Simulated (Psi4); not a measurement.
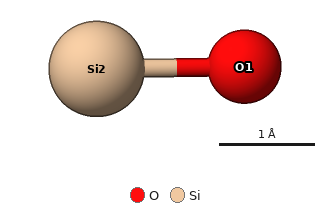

**Figure 1.** The structure (ball-and-stick view, seen on its broad side; atoms are numbered from 1 in the order of the input). Bond lengths as drawn: O–Si 1.57 Å.

**Run report: SiO, frequency calculation (part 1 of 3)**

SiO, SMILES O=[Si], computed with wB97X-D/3-21G, RKS (Psi4 1.11).

The geometry was optimised with wB97X-D/3-21G.

### The input (calc.dat)
```
memory 1.6 GB

molecule mol {
  O     -0.672003     0.242811    -0.339830
  Si     0.658597    -0.237966     0.333050
  units angstrom
}

set globals {
  t                          298.15
  rotational_symmetry_number 1
}

freq("wb97x-d/3-21G")
```

Hardware: 1 thread of AMD EPYC (Zen 3), 64 GiB of memory available, shared host.

Launch command:
```bash
psi4 -i calc.dat -o calc.out -n 1
```

### The program's output
```
Psi4 1.11 release

         ----------------------------------------------------------
                                   FINDIF
         ----------------------------------------------------------

  Using finite-differences of gradients to determine vibrational frequencies and
  normal modes. Resulting frequencies are only valid at stationary points.
    Generating geometries for use with 3-point formula.
    Displacement size will be 5.00e-03.
    Number of atoms is 2.
    Number of irreps is 4.
    Number of SALCs is 3.
    Translations projected? 1. Rotations projected? 0.
    Index of SALCs per irrep:
      1 :  0
      2 :
      3 :  1
      4 :  2
    Number of SALCs per irrep:
      Irrep 1: 1
      Irrep 2: 0
      Irrep 3: 1
      Irrep 4: 1
    Number of geometries (including reference) is 5.
    Number of displacements per irrep:
      Irrep 1: 2
      Irrep 2: 0
      Irrep 3: 1
      Irrep 4: 1
 5 displacements needed ...

  //>>>>>>>>>>>>>>>>>>>>>>>>>>>>>>>>>>>//
  //    FiniteDifference Computations  //
  //<<<<<<<<<<<<<<<<<<<<<<<<<<<<<<<<<<<//

    -----------------------------------------------------------------------
                               Psi4 1.11 release

    h
    h
    h

    -----------------------------------------------------------------------

    Memory:     1.5 GiB
    Threads:    1
                ecpint, einsums, f̶o̶r̶t̶e̶, gauxc, gcp, g̶d̶m̶a̶, geometric, g̶p̶u̶_̶d̶f̶c̶c̶,
                i̶n̶t̶e̶g̶r̶a̶t̶o̶r̶x̶x̶, i̶p̶i̶, libefp, m̶d̶i̶, m̶p̶2̶d̶, m̶r̶c̶c̶, ooo,
                o̶p̶e̶n̶f̶e̶r̶m̶i̶o̶n̶p̶s̶i̶4̶, pcmsolver, p̶s̶i̶4̶f̶o̶c̶k̶c̶i̶, p̶s̶i̶x̶a̶s̶,
                p̶y̶e̶i̶n̶s̶u̶m̶s̶, r̶e̶s̶p̶, s̶i̶m̶i̶n̶t̶, s̶n̶s̶m̶p̶2̶,
                v̶2̶r̶d̶m̶_̶c̶a̶s̶s̶c̶f̶

gradient() will perform analytic gradient computation.

   => Loading Basis Set <=

    Name: 3-21G
    Role: ORBITAL
    Keyword: BASIS

   => WB97X-D: Empirical Dispersion <=

    Chai and Head-Gordon Dispersion Correction

        s6 =       1.000000

         ---------------------------------------------------------
                                   SCF
                              RKS Reference
                        1 Threads,   1525 MiB Core
         ---------------------------------------------------------

  ==> Geometry <==

    Molecular point group: c2v
    Full point group: C_inf_v

    Geometry (in Bohr), charge = 0, multiplicity = 1:

       Center              X                  Y                   Z               Mass
    ------------   -----------------  -----------------  -----------------  -----------------
         O            0.000000000000     0.000000000000    -1.883639584538    15.994914619570
         SI          -0.000000000000     0.000000000000     1.076910799741    27.976926534650

  Running in c2v symmetry.

  Rotational constants: A = ************  B =      0.67490  C =      0.67490 [cm^-1]
  Rotational constants: A = ************  B =  20233.11465  C =  20233.11465 [MHz]
  Nuclear repulsion =   37.830803554213702

  Charge       = 0
  Multiplicity = 1
  Electrons    = 22
  Nalpha       = 11
  Nbeta        = 11

  ==> Algorithm <==

  SCF Algorithm Type is DF.
  DIIS enabled.
  MOM disabled.
  Fractional occupation disabled.
  Guess Type is SAD.
  Energy threshold   = 1.00e-08
  Density threshold  = 1.00e-08
  Integral threshold = 1.00e-12

  ==> Primary Basis <==

  Basis Set: 3-21G
    Blend: 3-21G
    Number of shells: 12
    Number of basis functions: 22
    Number of Cartesian functions: 22
    Spherical Harmonics?: false
    Max angular momentum: 1

  ==> DFT Potential <==

   => LibXC <=

    Version 7.1.2

   => Composite Functional: WB97X-D <=

    wB97X-D Hyb-GGA Exchange-Correlation Functional

    Deriv               =              1
    GGA                 =           TRUE
    Meta                =          FALSE

    Exchange Hybrid     =           TRUE
    MP2 Hybrid          =          FALSE

   => Exchange-Correlation Functionals <=

    1.0000   wB97X-D range-separated functional

   => Exact (HF) Exchange <=

    0.7780            HF,LR [omega = 0.2000]
    0.2220               HF

   => LibXC Density Thresholds  <==

    XC_HYB_GGA_XC_WB97X_D:  1.00E-14

   => Molecular Quadrature <=

    Radial Scheme          =       TREUTLER
    Pruning Scheme         =           NONE
    Nuclear Scheme         =       TREUTLER

    Blocking Scheme        =         OCTREE
    BS radius alpha        =              1
    Pruning alpha          =              1
    Radial Points          =             75
    Spherical Points       =            302
    Total Points           =          42450
    Total Blocks           =            393
    Max Points             =            256
    Max Functions          =             22
    Weights Tolerance      =       1.00E-15

   => Loading Basis Set <=

    Name: (3-21G AUX)
    Role: JKFIT
    Keyword: DF_BASIS_SCF

  ==> Integral Setup <==

  DFHelper Memory: AOs need 0.003 GiB; user supplied 1.094 GiB.
  SCF_SUBTYPE=INCORE selected. In-core MEM_DF algorithm will be used.
  Using in-core AOs.

  ==> MemDFJK: Density-Fitted J/K Matrices <==

    J tasked:                   Yes
    K tasked:                   Yes
    wK tasked:                  Yes
    Omega:                2.000E-01
    Memory [MiB]:              1120
    Algorithm:                 Core
    Schwarz Cutoff:           1E-12
    Mask sparsity (%):       0.4132
    Fitting Condition:        1E-10

   => Auxiliary Basis Set <=

  Basis Set: (3-21G AUX)
    Blend: DEF2-UNIVERSAL-JKFIT
    Number of shells: 63
    Number of basis functions: 248
    Number of Cartesian functions: 248
    Spherical Harmonics?: false
    Max angular momentum: 4

  Cached 100.0% of DFT collocation blocks in 0.024 [GiB].

  Minimum eigenvalue in the overlap matrix is 1.2353104378E-01.
  Reciprocal condition number of the overlap matrix is 4.4164960805E-02.
    Using symmetric orthogonalization.

  ==> Pre-Iterations <==

  SCF Guess: Superposition of Atomic Densities via on-the-fly atomic UHF (no occupation information).

   -------------------------
    Irrep   Nso     Nmo
   -------------------------
     A1        12      12
     A2         0       0
     B1         5       5
     B2         5       5
   -------------------------
    Total      22      22
   -------------------------

  ==> Iterations <==

                           Total Energy        Delta E     RMS |[F,P]|

   @DF-RKS iter SAD:  -361.92598538767737   -3.61926e+02   0.00000e+00
   @DF-RKS iter   1:  -362.52082782218127   -5.94842e-01   4.91596e-02 DIIS/ADIIS
   @DF-RKS iter   2:  -361.37590829539397    1.14492e+00   1.20460e-01 ADIIS
   @DF-RKS iter   3:  -362.63310972673452   -1.25720e+00   3.63144e-02 DIIS/ADIIS
   @DF-RKS iter   4:  -362.72896412646338   -9.58544e-02   5.08849e-04 DIIS/ADIIS
   @DF-RKS iter   5:  -362.72899835179351   -3.42253e-05   3.88021e-04 DIIS/ADIIS
   @DF-RKS iter   6:  -362.72901092098135   -1.25692e-05   7.25369e-05 DIIS
   @DF-RKS iter   7:  -362.72901141572970   -4.94748e-07   1.48382e-05 DIIS
   @DF-RKS iter   8:  -362.72901143689342   -2.11637e-08   7.01393e-07 DIIS
   @DF-RKS iter   9:  -362.72901143697453   -8.11156e-11   2.67019e-07 DIIS
   @DF-RKS iter  10:  -362.72901143698061   -6.08225e-12   4.00279e-08 DIIS
   @DF-RKS iter  11:  -362.72901143698067   -5.68434e-14   2.14112e-09 DIIS
  Energy and wave function converged.

  ==> Post-Iterations <==

   Electrons on quadrature grid:
      Ntotal   =   21.9999935154 ; deviation = -6.485e-06

    Orbital Energies [Eh]
    ---------------------

    Doubly Occupied:

       1A1   -65.844374     2A1   -19.165826     3A1    -5.403565
       1B2    -3.746787     1B1    -3.746787     4A1    -3.742946
       5A1    -1.052908     6A1    -0.521757     2B1    -0.406625
       2B2    -0.406625     7A1    -0.381507

    Virtual:

       3B1     0.002829     3B2     0.002829     8A1     0.142734
       9A1     0.361251     4B2     0.407129     4B1     0.407129
      10A1     0.555350     5B2     1.557706     5B1     1.557706
      11A1     1.677903    12A1     2.704610

    Final Occupation by Irrep:
             A1    A2    B1    B2
    DOCC [     7,    0,    2,    2 ]
    NA   [     7,    0,    2,    2 ]
    NB   [     7,    0,    2,    2 ]

  @DF-RKS Final Energy:  -362.72901143698067

   => Energetics <=

    Nuclear Repulsion Energy =             37.8308035542137020
    One-Electron Energy =                -577.7533546734027823
    Two-Electron Energy =                 198.3400267529018492
    DFT Exchange-Correlation Energy =     -21.1464835032711811
    Empirical Dispersion Energy =          -0.0000035674223201
    VV10 Nonlocal Energy =                  0.0000000000000000
    Total Energy =                       -362.7290114369806702

Computation Completed

Properties will be evaluated at   0.000000,   0.000000,   0.000000 [a0]

Properties computed using the SCF density matrix

 Multipole Moments:

 ------------------------------------------------------------------------------------
     Multipole            Electronic (a.u.)      Nuclear  (a.u.)        Total (a.u.)
 ------------------------------------------------------------------------------------

 L = 1.  Multiply by 2.5417464519 to convert [e a0] to [Debye]
 Dipole X            :          0.0000000            0.0000000            0.0000000
 Dipole Y            :          0.0000000           -0.0000000           -0.0000000
 Dipole Z            :          0.8360707            0.0076345            0.8437052
 Magnitude           :                                                    0.8437052

 ------------------------------------------------------------------------------------

	total time  =          2 seconds =       0.03 minutes

         ------------------------------------------------------------
                                   SCF GRAD
         ------------------------------------------------------------

  ==> Geometry <==

    Molecular point group: c2v
    Full point group: C_inf_v

    Geometry (in Bohr), charge = 0, multiplicity = 1:

       Center              X                  Y                   Z               Mass
    ------------   -----------------  -----------------  -----------------  -----------------
         O            0.000000000000    -0.000000000000    -1.883639584538    15.994914619570
         SI           0.000000000000     0.000000000000     1.076910799741    27.976926534650

  Nuclear repulsion =   37.830803554213702

  ==> Basis Set <==

  Basis Set: 3-21G
    Blend: 3-21G
    Number of shells: 12
    Number of basis functions: 22
    Number of Cartesian functions: 22
    Spherical Harmonics?: false
    Max angular momentum: 1

  ==> DFJKGrad: Density-Fitted SCF Gradients <==

    Gradient:                    1
    J tasked:                  Yes
    K tasked:                  Yes
    wK tasked:                 Yes
    Omega:               2.000E-01
    Integrals threads:           1
    Memory [MiB]:             1144
    Schwarz Cutoff:          1E-12
    Fitting Condition:       1E-10

   => Auxiliary Basis Set <=

  Basis Set: (3-21G AUX)
    Blend: DEF2-UNIVERSAL-JKFIT
    Number of shells: 63
    Number of basis functions: 248
    Number of Cartesian functions: 248
    Spherical Harmonics?: false
    Max angular momentum: 4

   => Molecular Quadrature <=

    Radial Scheme          =       TREUTLER
    Pruning Scheme         =           NONE
    Nuclear Scheme         =       TREUTLER

    Blocking Scheme        =         OCTREE
    BS radius alpha        =              1
    Pruning alpha          =              1
    Radial Points          =             75
    Spherical Points       =            302
    Total Points           =          42450
    Total Blocks           =            393
    Max Points             =            256
    Max Functions          =             22
    Weights Tolerance      =       1.00E-15

  -Total Gradient:
     Atom            X                  Y                   Z
    ------   -----------------  -----------------  -----------------
       1        0.000000000000    -0.000000000000    -0.000542173396
       2       -0.000000000000     0.000000000000    -0.000805895060

	total time  =          0 seconds =       0.00 minutes

    Psi4 run time: 0:00:01.66

    -----------------------------------------------------------------------
                               Psi4 1.11 release

    h
    h
    h

    -----------------------------------------------------------------------

    Memory:     1.5 GiB
    Threads:    1
                ecpint, einsums, f̶o̶r̶t̶e̶, gauxc, gcp, g̶d̶m̶a̶, geometric, g̶p̶u̶_̶d̶f̶c̶c̶,
                i̶n̶t̶e̶g̶r̶a̶t̶o̶r̶x̶x̶, i̶p̶i̶, libefp, m̶d̶i̶, m̶p̶2̶d̶, m̶r̶c̶c̶, ooo,
                o̶p̶e̶n̶f̶e̶r̶m̶i̶o̶n̶p̶s̶i̶4̶, pcmsolver, p̶s̶i̶4̶f̶o̶c̶k̶c̶i̶, p̶s̶i̶x̶a̶s̶,
                p̶y̶e̶i̶n̶s̶u̶m̶s̶, r̶e̶s̶p̶, s̶i̶m̶i̶n̶t̶, s̶n̶s̶m̶p̶2̶,
                v̶2̶r̶d̶m̶_̶c̶a̶s̶s̶c̶f̶

gradient() will perform analytic gradient computation.

  ==> Geometry <==

    Molecular point group: c2v
    Full point group: C_inf_v

    Geometry (in Bohr), charge = 0, multiplicity = 1:

       Center              X                  Y                   Z               Mass
    ------------   -----------------  -----------------  -----------------  -----------------
         O            0.000000000000    -0.000000000000    -1.884636806231    15.994914619570
         SI           0.000000000000     0.000000000000     1.077480929409    27.976926534650

  Running in c2v symmetry.

  Rotational constants: A = ************  B =      0.67419  C =      0.67419 [cm^-1]
  Rotational constants: A = ************  B =  20211.70834  C =  20211.70834 [MHz]
  Nuclear repulsion =   37.810786064458988

  Charge       = 0
  Multiplicity = 1
  Electrons    = 22
  Nalpha       = 11
  Nbeta        = 11

   => Molecular Quadrature <=

    Radial Scheme          =       TREUTLER
    Pruning Scheme         =           NONE
    Nuclear Scheme         =       TREUTLER

    Blocking Scheme        =         OCTREE
    BS radius alpha        =              1
    Pruning alpha          =              1
    Radial Points          =             75
    Spherical Points       =            302
    Total Points           =          42446
    Total Blocks           =            390
    Max Points             =            254
    Max Functions          =             22
    Weights Tolerance      =       1.00E-15

   => Auxiliary Basis Set <=
```

Timing: the Psi4 run behind this (2 atoms in its input) took 9.9 s of wall time on one thread of AMD EPYC 7R43 (Zen 3). The machine was shared with other jobs, which can slow a run.
